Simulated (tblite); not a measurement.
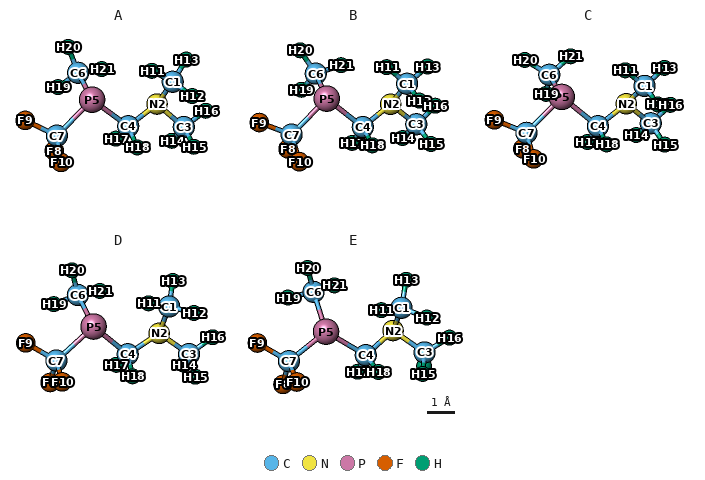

5 geometries from one relaxation of C$_{5}$H$_{11}$F$_{3}$NP, in shuffled order. A ball-and-stick model, seen at a tilt.

The calculation used GFN2-xTB geometry optimisation, gas phase (tblite 0.8.0). 

Order the frames from highest to lowest energy.

E, D, A, B, C. They are steps 0, 13, 37, 71, 129, at +54.4 kcal/mol, +10.6 kcal/mol, +3.48 kcal/mol, +0.62 kcal/mol relative to the last. H19 moves most after the best rigid fit: 1.28 Å. Largest moves by element: H 1.28 Å, P 0.57 Å, F 0.50 Å, C 0.47 Å, N 0.43 Å. Some distances before and after: P5–C7 1.840 → 1.895 Å, C7–F10 1.393 → 1.342 Å, C6–H20 1.126 → 1.089 Å, C7–F8 1.378 → 1.346 Å. Bond angles that change, for instance: C4–P5–C7 114.1° → 94.5°, C6–P5–C7 115.3° → 96.6°, C4–P5–C6 114.9° → 98.6°. Groups turn about C1–N2 by about 45°, N2–C3 by about 25°, N2–C4 by about 20°. After 129 geometry steps the energy has fallen by 54.4 kcal/mol.
